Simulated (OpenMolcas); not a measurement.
**NO2 (SMILES [O]N=O), step by step**

Aim: the energy (UHF/STO-3G), then the energy (CASSCF(5,5)/STO-3G), then the energy (CASPT2(5,5)/STO-3G), then the energy (SC-NEVPT2(5,5)/STO-3G) of NO2. 

Program for the calculation: OpenMolcas 26.06.

3 further runs of the same task are left out: 3 that didn't finish.

### Step 1. The structure to begin with

NO2: 3 atoms, total charge 0, spin state doublet. As SMILES, `[O]N=O`. The N2–O3 distance was set to 2.361 Å, away from the relaxed value. At this shape a bond of the SMILES string is far longer than usual.

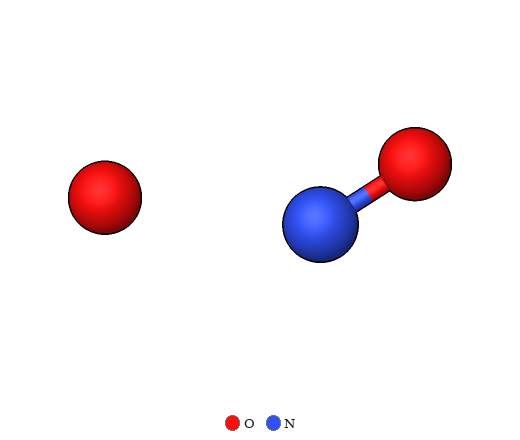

Viewed from a chosen angle; oxygen red, nitrogen blue.

### Step 2. The energy at UHF/STO-3G (run 1)

geom.xyz reads:

```xyz
3

O     -0.092358    -2.201536    -0.282129
N     -0.541928    -1.117526    -0.413479
O      0.046180     1.100790     0.141070
```

step1.input reads:

```
&GATEWAY
BasLib = $CurrDir
Coord = geom.xyz
Basis = STO-3G
Group = NoSym
&SEWARD
&SCF
UHF
Spin = 2
Scramble = 0.25
PrOrbitals = 1 1
```

The basis set STO-3G is read from a file made from the Basis Set Exchange's data (not shown).

Started as:

```sh
$ export MOLCAS_MEM=1860
$ pymolcas step1.input > step1.log
```

The program printed:

```text
--- Start Module: gateway ---
[...]
--- Stop Module: gateway /rc=_RC_ALL_IS_WELL_ ---
--- Start Module: seward ---
[...]
      Basis functions           15
--- Stop Module: seward /rc=_RC_ALL_IS_WELL_ ---
--- Start Module: scf ---
[...]
       Convergence after 107 Iterations
[...]
::    Total SCF energy                               -201.3406111710
[...]
      Total spin, S                                     1.0276624545
[...]
      Total electronic charge=   23.000000
      Total            charge=   -0.000000
[...]
      Dipole Moment (debye):
      Origin of the operator (angstrom)=   -0.1811   -0.7230   -0.1749
                   X=  9.9869E-02               Y= -2.9014E-01               Z=  2.3983E-02           Total=  3.0778E-01
      Quadrupole Moment (debye*angstrom):
[...]
--- Stop Module: scf /rc=_RC_ALL_IS_WELL_ ---
[...]
```

Wall time 5.1 s (1 thread of AMD EPYC 7R43 (Zen 3), shared host); peak memory 0.37 GiB.

### Step 3. The energy at CASSCF(5,5)/STO-3G (run 2)

geom.xyz is that of step 2.

step2.input reads:

```
>>> EXPORT MOLCAS_PRINT=2

&GATEWAY
  BasLib
  $CurrDir
  Coord
  geom.xyz
  Basis
  STO-3G
  Group
  NoSym

&SEWARD

&RASSCF
  FileOrb
  $CurrDir/step1.UnaOrb
  Spin
  2
  Nactel
  5 0 0
  Inactive
  9
  Ras2
  5
  OrbListing
  Nothing
```

The basis set STO-3G is read from a file made from the Basis Set Exchange's data (not shown).

Started as:

```sh
$ export MOLCAS_MEM=1860
$ pymolcas step2.input > step2.log
```

The program printed:

```text
--- Start Module: gateway ---
[...]
--- Stop Module: gateway /rc=_RC_ALL_IS_WELL_ ---
--- Start Module: seward ---
[...]
      Basis functions           15
--- Stop Module: seward /rc=_RC_ALL_IS_WELL_ ---
--- Start Module: rasscf ---
[...]
      Number of active orbitals                  5
[...]
      Spin quantum number                      0.5
[...]
      Active orbitals                            5
[...]
      Number of CSFs                            75
[...]
      Number of root(s) required                 1
[...]
      Convergence after 11 iterations
[...]
      printout of CI-coefficients larger than  0.05 for root  1
      energy=    -201.387563
      conf/sym  11111     Coeff  Weight
             1  22u00  -0.66759 0.44568
             6  2udu0   0.39348 0.15483
            16  2uud0   0.22741 0.05171
            30  20u20  -0.52813 0.27892
            41  02u02  -0.17699 0.03133
            63  0udu2   0.10448 0.01092
[...]
      Natural orbitals and occupation numbers for root  1
      sym 1:   1.865813   1.178606   1.000002   0.821389   0.134190
      ************************************************************************************************************************
      *                                                    Final results                                                     *
[...]
::    RASSCF root number  1 Total energy:   -201.38756332
[...]
      Total electronic charge=   23.000000
      Total            charge=   -0.000000
[...]
      Dipole Moment (debye):
      Origin of the operator (angstrom)=   -0.1811   -0.7230   -0.1749
                   X=  1.4058E-01               Y= -3.7299E-01               Z=  3.7487E-02           Total=  4.0036E-01
      Quadrupole Moment (debye*angstrom):
[...]
--- Stop Module: rasscf /rc=_RC_ALL_IS_WELL_ ---
[...]
```

Wall time 2.6 s (1 thread of AMD EPYC 7R43 (Zen 3), shared host); peak memory 0.37 GiB.

### Step 4. The energy at CASPT2(5,5)/STO-3G (run 3)

geom.xyz is that of step 3.

step3.inp reads:

```
&GATEWAY
BasLib
$CurrDir
Coord
geom.xyz
Basis
STO-3G
Group
NoSym
&SEWARD
&RASSCF
FileOrb
$CurrDir/step2.RasOrb
Spin
2
Nactel
5 0 0
Inactive
9
Ras2
5
OrbListing
Nothing
&CASPT2
Imaginary
0.1
Frozen
3
```

The basis set STO-3G is read from a file made from the Basis Set Exchange's data (not shown).

Started as:

```sh
$ export MOLCAS_MEM=1860
$ pymolcas step3.inp > step3.log
```

The program printed:

```text
--- Start Module: gateway ---

                                              &GATEWAY

                       available to each process: 1.9 GB of memory, 1 thread

 Basis Set     1 Label: O.STO-3G
 Basis set is read from library:.
 basistype.tbl is not found

 Basis Set     2 Label: N.STO-3G
 Basis set is read from library:.
 basistype.tbl is not found

 Basis Set     3 Label: O.STO-3G
 Basis set is read from library:.
 basistype.tbl is not found

++    Symmetry information:
      ---------------------

                    Character Table for C1

                             E
                    a        1  x, y, xy, Rz, z, xz, Ry, yz, Rx, I
--

++    Basis set information:
      ----------------------

      Basis set label: O.STO-3G.........

      Electronic valence basis set:
      ------------------
      Associated Effective Charge   8.000000 au
      Associated Actual Charge      8.000000 au
      Nuclear Model: Point charge

      Shell  nPrim  nBasis  Cartesian Spherical Contaminant
         s       6       2        X
[... 109 lines left out ...]
      Nuclear repulsion energy =   47.81013006
[... 76 lines left out ...]
      Convergence after  4 iterations
[... 10 lines left out ...]
      printout of CI-coefficients larger than  0.05 for root  1
[... 1 line left out ...]
      conf/sym  11111     Coeff  Weight
[... 10 lines left out ...]
      *                                                    Final results                                                     *
[... 6 lines left out ...]
      RASSCF energy for state  1                   -201.38756332
[... 12 lines left out ...]
::    RASSCF root number  1 Total energy:   -201.38756332
[... 29 lines left out ...]
      Dipole Moment (debye):
[... 28 lines left out ...]
      Spin density orbitals for root   1 are written to the SPDORB.1 file
[... 52 lines left out ...]
      Imaginary shift                            0.10
[... 3 lines left out ...]
--------------------------------------------------------------------------------
 Estimated memory requirements:
  POLY3 :                   254030
  RHS:                      259663
  SIGMA :                   253000
  PRPCTL:                        0
 Available workspace:    232488652

++ CASPT2 computation for group   1

********************************************************************************
 Multi-State initialization phase begins for group   1
--------------------------------------------------------------------------------
********************************************************************************
 Compute H0 matrices for state    1
--------------------------------------------------------------------------------
--------------------------------------------------------------------------------
 H0 matrices have been computed.

********************************************************************************
  CASPT2 EQUATION SOLUTION
--------------------------------------------------------------------------------
 Invalid disk address                    -8
 I/O error in DaFile_checkarg
 Unit =                    45

--- Stop Module: caspt2 /rc=-6 ---

.########################.
.# Non-zero return code #.
.########################.

    Timing: Wall=2.41 User=1.67 System=0.64
```

Wall time 2.7 s (1 thread of AMD EPYC 7R43 (Zen 3), shared host); peak memory 0.37 GiB.

The run ended with an error.

### Step 5. A single-point energy at SC-NEVPT2(5,5)/STO-3G (run 4)

geom.xyz is that of step 4.

step4.input reads:

```
* NO2 NEVPT2

&GATEWAY
 BasLib=$CurrDir
 Coord=geom.xyz
 Basis=STO-3G
 Group=NoSym

&SEWARD

&RASSCF
 FileOrb=$CurrDir/step2.RasOrb
 Spin=2
 Nactel=5 0 0
 Inactive=9
 Ras2=5
 OrbListing=Nothing

&CASPT2
 SC-NEVPT2
 Frozen=3
```

The basis set STO-3G is read from a file made from the Basis Set Exchange's data (not shown).

Started as:

```sh
$ export MOLCAS_MEM=1860
$ pymolcas step4.input > step4.log
```

The program printed:

```text
--- Start Module: gateway ---
[...]
--- Stop Module: gateway /rc=_RC_ALL_IS_WELL_ ---
[...]
      Basis functions           15
[...]
--- Start Module: rasscf ---
[...]
      Number of active orbitals                  5
[...]
      Spin quantum number                      0.5
[...]
      Active orbitals                            5
[...]
      Number of CSFs                            75
[...]
      Number of root(s) required                 1
[...]
      Convergence after  4 iterations
[...]
      printout of CI-coefficients larger than  0.05 for root  1
      energy=    -201.387563
      conf/sym  11111     Coeff  Weight
             1  22u00  -0.66759 0.44568
             6  2udu0   0.39348 0.15483
            16  2uud0   0.22741 0.05171
            30  20u20  -0.52813 0.27892
            41  02u02  -0.17699 0.03133
            63  0udu2   0.10448 0.01092
[...]
      Natural orbitals and occupation numbers for root  1
      sym 1:   1.865813   1.178604   1.000002   0.821390   0.134190
      ************************************************************************************************************************
      *                                                    Final results                                                     *
[...]
::    RASSCF root number  1 Total energy:   -201.38756332
[...]
      Total electronic charge=   23.000000
      Total            charge=   -0.000000
[...]
      Dipole Moment (debye):
      Origin of the operator (angstrom)=   -0.1811   -0.7230   -0.1749
                   X=  1.4056E-01               Y= -3.7297E-01               Z=  3.7478E-02           Total=  4.0034E-01
      Quadrupole Moment (debye*angstrom):
[...]
--- Stop Module: rasscf /rc=_RC_ALL_IS_WELL_ ---
--- Start Module: caspt2 ---
[...]
 ###    WARNING: User changed nr of frozen orbitals.                         ###
 ###############################################################################
[...]
      E2 (Variational):          -0.0661433878
[...]
      E2 (Variational):          -0.0657678515
      Total energy:            -201.4533311691
[...]
      Reference weight:           0.97117
[...]
::    SC-NEVPT2 Root  1     Total energy:   -201.45333117
[...]
--- Stop Module: caspt2 /rc=_RC_ALL_IS_WELL_ ---
[...]
```

Run time: 2.7 s. Hardware: 1 thread of AMD EPYC 7R43 (Zen 3), shared host; peak memory 0.37 GiB.

### Step 6. Results

| quantity | value |
| --- | --- |
| run 1, UHF/STO-3G: total energy | -201.34061 Eh |
| run 1, UHF/STO-3G: dipole moment | 0.31 D |
| run 1, UHF/STO-3G: HOMO energy (highest over α and β) | -9.07 eV |
| run 1, UHF/STO-3G: LUMO energy (lowest over α and β) | 6.84 eV |
| run 1, UHF/STO-3G: ⟨S²⟩ | 2.084 |
| run 2, CASSCF(5,5)/STO-3G: total energy | -201.38756 Eh |
| run 2, CASSCF(5,5)/STO-3G: dipole moment (CASSCF density) | 0.40 D |
| run 4, SC-NEVPT2(5,5)/STO-3G: total energy | -201.45333 Eh |
| run 4, SC-NEVPT2(5,5)/STO-3G: dipole moment (CASSCF density) | 0.40 D |
| run 3, CASPT2(5,5)/STO-3G | no result (crashed) |

In words: ⟨S²⟩ (run 1, UHF/STO-3G) is 2.08 where a pure doublet has 0.75: the reference is spin-contaminated. 1 of the 4 runs did not end normally.
